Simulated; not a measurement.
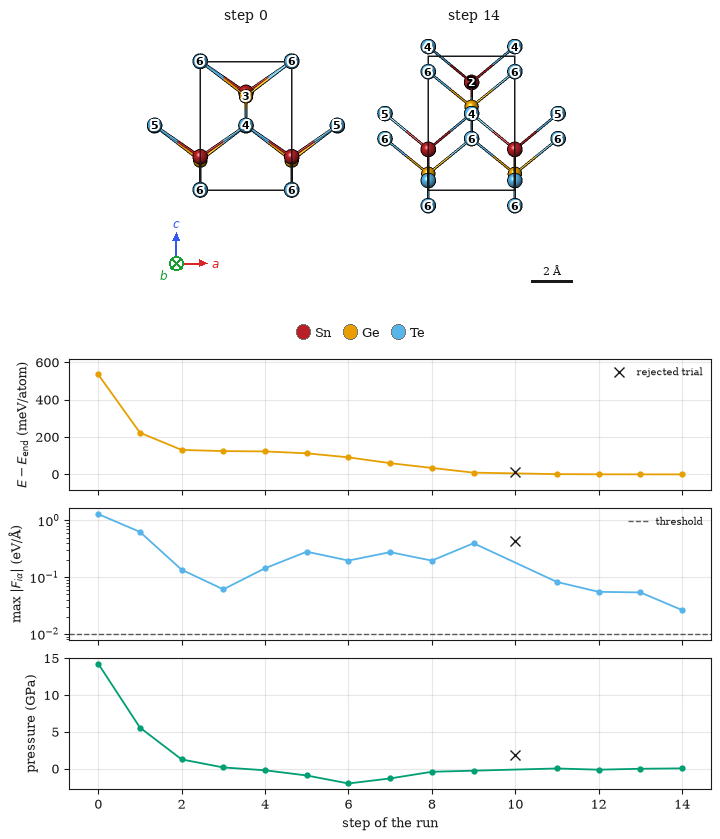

First and last geometry of a relaxation of crystalline Sn$_{2}$GeTe$_{3}$ (built on the Cu2GeS3-44 type type), with the history of the run. Style: ball-and-stick. Shown: the conventional cell (2 times the calculation's cell), along the b axis. Lengths and directions refer to the drawn axes.

Method: DFT, PBEsol, plane waves, PAW.

Input file:
```yaml
crystal:
  lattice:
    - [-2.23512678, 6.62832687, 3.14478966]
    - [2.23512678, -6.62832687, 3.14478966]
    - [2.23512678, 6.62832687, -3.14478966]
  atoms:
    - { symbol: Sn, position: [0.42682841, 0.26013273, 0.16669568] }
    - { symbol: Sn, position: [0.09343705, 0.26013273, 0.83330432] }
    - { symbol: Ge, position: [0.72944476, 0.22944476, 0.5] }
    - { symbol: Te, position: [0.33632323, 0.00413912, 0.33218411] }
    - { symbol: Te, position: [0.67195501, 0.00413912, 0.66781589] }
    - { symbol: Te, position: [0.00100953, 0.00100953, 0.0] }
kpoints:
  mp_grid: { grid: [6, 6, 6] }
hamiltonian:
  xc: pbesol
scf:
  occupations: { method: fermi_dirac, width: 0.03 }
relax:
  f_tol: 0.01
  cell: {}
  max_steps: 120
```

Run as
```bash
dft run input.yaml --threads 2 --pin off --max-ram 2211MiB --backend cpu --events-out ev --progress --plain --runs-dir out
```

Read the history and describe the run.

Answer. The run was cut off at its time limit before the relaxation converged, so the last structure is only a point on the way. After 13 accepted moves (14 points after the start) the energy has fallen by 535 meV per atom. The largest force component goes from 1.3 to 0.026 eV/Å. Pressure: 14.27 GPa at the start and 0.06 GPa at the end. The line search rejected the trial step at point 10 of the run. Te6 moves most relative to the cell: 0.76 Å along −c. Largest moves by element: Te 0.76 Å, Ge 0.70 Å, Sn 0.61 Å. The volume changes by +9.8 %, with a 4.470 → 4.234 Å (−5.3 %), b 13.257 → 14.748 Å (+11.2 %), c 6.290 → 6.553 Å (+4.2 %). Some distances before and after: Sn1–Te6 2.746 → 3.352 Å, Ge3–Te4 2.638 → 2.961 Å, Sn1–Te5 2.711 → 2.935 Å, Sn1–Te4 2.721 → 2.940 Å. Among the angles between lasting bonds that change: Te4–Ge3–Te5 115.0° → 167.2°, Sn1–Te6–Sn2 107.2° → 69.7°, Sn2–Te4–Ge3 107.4° → 73.7°. The space group stays Imm2 (No. 44).

| step | E − E(0), meV/atom | largest force component, eV/Å | pressure, GPa | volume, Å³/atom | note |
| --- | --- | --- | --- | --- | --- |
| 0 | 0.00 | 1.2955 | 14.27 | 31.060 |  |
| 1 | -312.04 | 0.6287 | 5.59 | 35.704 |  |
| 2 | -404.48 | 0.1354 | 1.27 | 39.477 |  |
| 3 | -410.64 | 0.0610 | 0.18 | 40.729 |  |
| 4 | -412.45 | 0.1438 | -0.20 | 40.992 |  |
| 5 | -422.59 | 0.2812 | -0.91 | 40.839 |  |
| 6 | -444.22 | 0.1963 | -1.99 | 40.046 |  |
| 7 | -475.42 | 0.2762 | -1.31 | 36.639 |  |
| 8 | -501.07 | 0.1961 | -0.40 | 35.334 |  |
| 9 | -526.24 | 0.3963 | -0.25 | 34.039 |  |
| 10 | -522.28 | 0.4405 | 1.87 | 32.430 | rejected |
| 11 | -534.25 | 0.0823 | 0.04 | 33.777 |  |
| 12 | -535.09 | 0.0552 | -0.12 | 34.133 |  |
| 13 | -535.44 | 0.0539 | 0.00 | 33.961 |  |
| 14 | -535.46 | 0.0263 | 0.06 | 34.103 |  |

Time and hardware: the PBEsol relaxation behind this (6 atoms in its input) was stopped at its time limit after 9.2 min of wall time on 2 threads of AMD EPYC (Zen 3), with a peak memory of 0.7 GiB. The host was shared, so the time is rough. The program was a development build.
